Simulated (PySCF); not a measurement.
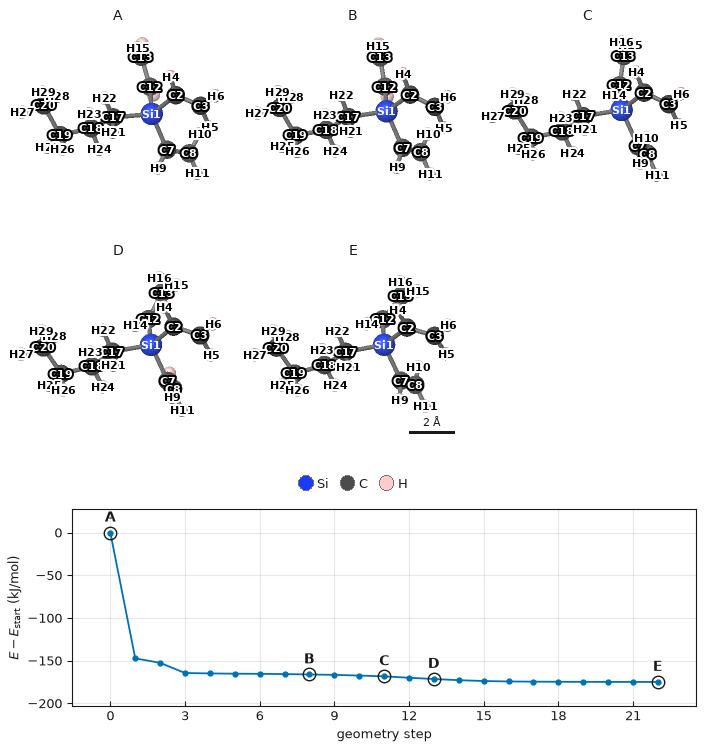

Frames of a relaxation of C₁₀H₁₈Si, marked on the history of the run. A ball-and-stick model, seen face on.

The start comes from GFN2-xTB. Its atoms were then displaced at random by about 0.03 Å.

Theory: PySCF 2.14.0, density-fitted response routines, PBE0-D3(BJ)/def2-SVP geometry optimisation, gas phase. 

What happens along the run?

The atom that moves furthest after the best rigid fit is H15 (2.10 Å). By element the largest moves are H 2.10 Å, C 1.13 Å, Si 0.23 Å. Among the contacts that change: C2–H4 0.978 → 1.099 Å, Si1–C12 1.981 → 1.877 Å, C8–H11 1.000 → 1.096 Å, C19–H26 1.024 → 1.105 Å. Among the angles between lasting bonds that change: Si1–C17–H22 115.3° → 107.9°, H28–C20–H29 114.4° → 107.4°, H27–C20–H29 114.1° → 107.5°. Among other motions, groups turn about Si1–C12 by about 65°, Si1–C7 by about 25°. The energy falls by 174.9 kJ/mol in 22 geometry steps. From step 0 to 8: H10 moves most (0.47 Å), energy −166.1 kJ/mol. From step 8 to 11: H10 moves most (0.83 Å), energy −2.22 kJ/mol. From step 11 to 13: H15 moves most (0.76 Å), energy −3.10 kJ/mol. From step 13 to 22: H10 moves most (0.71 Å), energy −3.45 kJ/mol.

```json
{"step": "0", "E − E(0), kJ/mol": "0.00"}
{"step": "1", "E − E(0), kJ/mol": "-147.27"}
{"step": "2", "E − E(0), kJ/mol": "-152.53"}
{"step": "3", "E − E(0), kJ/mol": "-164.43"}
{"step": "4", "E − E(0), kJ/mol": "-164.93"}
{"step": "5", "E − E(0), kJ/mol": "-165.25"}
{"step": "6", "E − E(0), kJ/mol": "-165.40"}
{"step": "7", "E − E(0), kJ/mol": "-165.69"}
{"step": "8", "E − E(0), kJ/mol": "-166.13"}
{"step": "9", "E − E(0), kJ/mol": "-166.61"}
{"step": "10", "E − E(0), kJ/mol": "-167.43"}
{"step": "11", "E − E(0), kJ/mol": "-168.35"}
{"step": "12", "E − E(0), kJ/mol": "-170.01"}
{"step": "13", "E − E(0), kJ/mol": "-171.45"}
{"step": "14", "E − E(0), kJ/mol": "-172.84"}
{"step": "15", "E − E(0), kJ/mol": "-173.80"}
{"step": "16", "E − E(0), kJ/mol": "-174.36"}
{"step": "17", "E − E(0), kJ/mol": "-174.57"}
{"step": "18", "E − E(0), kJ/mol": "-174.71"}
{"step": "19", "E − E(0), kJ/mol": "-174.80"}
{"step": "20", "E − E(0), kJ/mol": "-174.87"}
{"step": "21", "E − E(0), kJ/mol": "-174.89"}
{"step": "22", "E − E(0), kJ/mol": "-174.90"}
```

The PBE0-D3(BJ)/def2-SVP geometry optimisation behind this (29 atoms in its input) took 6.8 min of wall time on 2 threads of Intel Xeon 6975P-C, with a peak memory of 1.8 GiB. The host was shared with other jobs, which can slow a run.
